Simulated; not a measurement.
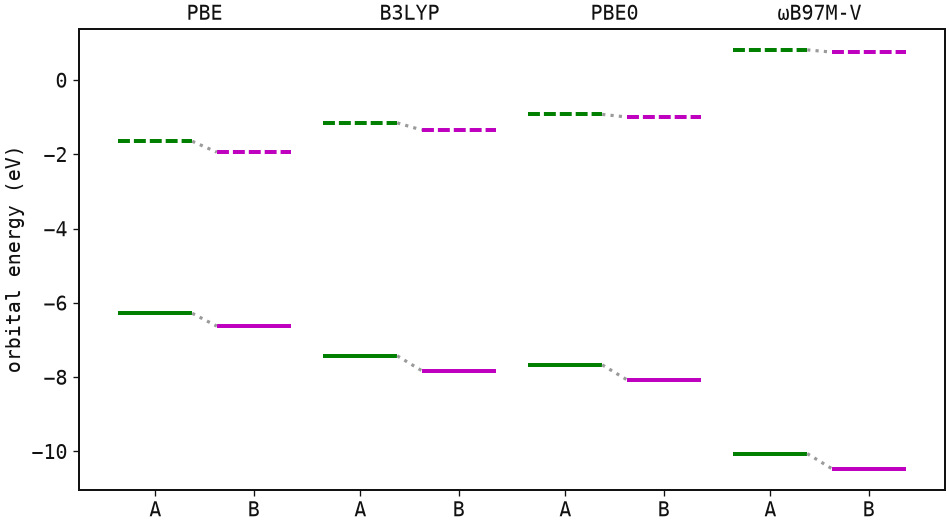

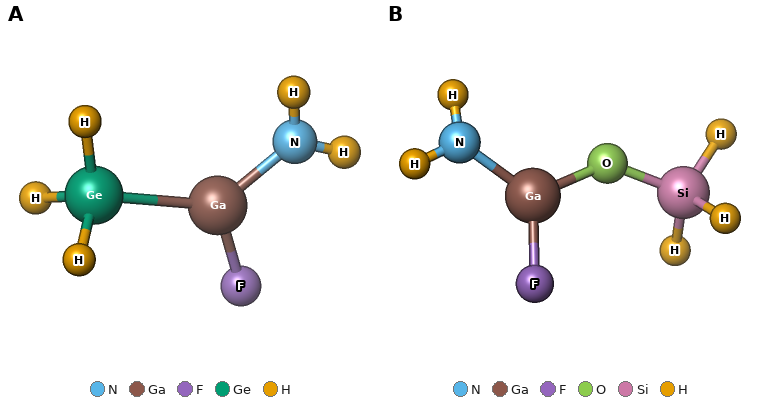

One change: A, GaGeNH₅F (SMILES [NH2][Ga]([F])[GeH3]), becomes B, GaSiNH₅OF (SMILES [NH2][Ga]([F])[O][SiH3]). GeH₃ on Ga is replaced by SiH₃O (bound through O). HOMO (solid) and LUMO (dashed) computed in def2-TZVPP at PBE0-D4/def2-TZVP geometries, both minima by their frequencies, gas phase. Empty levels above zero depend strongly on the basis.

> What does the change do to HOMO and LUMO?

PBE: the HOMO falls by 0.35 eV, the LUMO falls by 0.29 eV, and the separation goes from 4.63 to 4.68 eV. B3LYP: the HOMO falls by 0.40 eV, the LUMO falls by 0.19 eV, and the separation goes from 6.27 to 6.48 eV. PBE0: the HOMO falls by 0.40 eV, the LUMO falls by 0.07 eV, and the separation goes from 6.75 to 7.07 eV. ωB97M-V: the HOMO falls by 0.40 eV, the LUMO falls by 0.06 eV, and the separation goes from 10.87 to 11.22 eV.

> Do the functionals agree on the effect?

They agree on the direction for both levels; the HOMO shift lies between −0.40 and −0.35 eV and the LUMO shift between −0.29 and −0.06 eV, while the separations themselves differ by up to 6.5 eV between functionals.

Caveats: one conformer of each flexible molecule.
